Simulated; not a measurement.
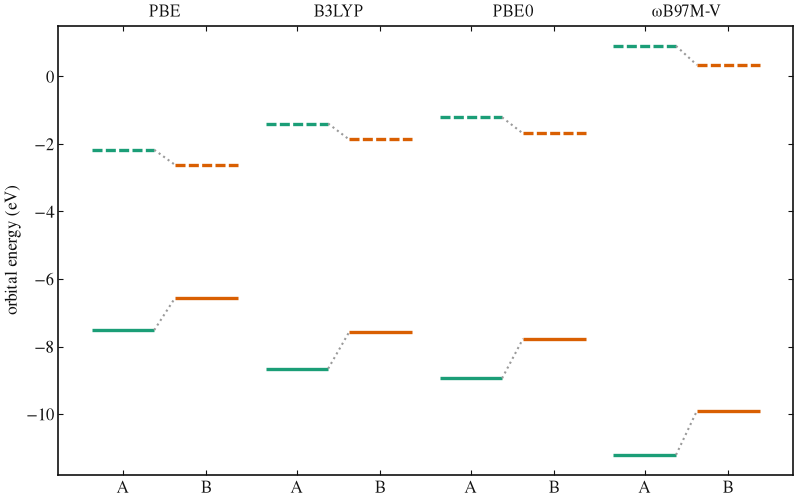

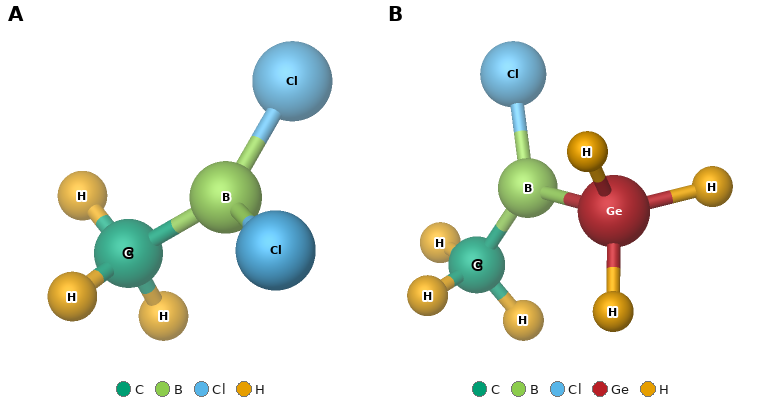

One change: A, CH₃BCl₂ (SMILES CB(Cl)Cl), becomes B, CH₆BClGe (SMILES C[B](Cl)[GeH3]). Cl on B is replaced by GeH₃. HOMO (solid) and LUMO (dashed) computed in def2-TZVPP at PBE0-D4/def2-TZVP geometries, both minima by their frequencies, gas phase. Empty levels above zero depend strongly on the basis.

Question: What does the change do to HOMO and LUMO?

Answer: PBE: the HOMO rises by 0.96 eV, the LUMO falls by 0.45 eV, and the separation goes from 5.34 to 3.94 eV. B3LYP: the HOMO rises by 1.08 eV, the LUMO falls by 0.47 eV, and the separation goes from 7.26 to 5.71 eV. PBE0: the HOMO rises by 1.17 eV, the LUMO falls by 0.48 eV, and the separation goes from 7.73 to 6.08 eV. ωB97M-V: the HOMO rises by 1.30 eV, the LUMO falls by 0.56 eV, and the separation goes from 12.11 to 10.25 eV.

Question: Do the functionals agree on the effect?

Answer: They agree on the direction for both levels; the HOMO shift lies between 0.96 and 1.30 eV and the LUMO shift between −0.56 and −0.45 eV, while the separations themselves differ by up to 6.8 eV between functionals.
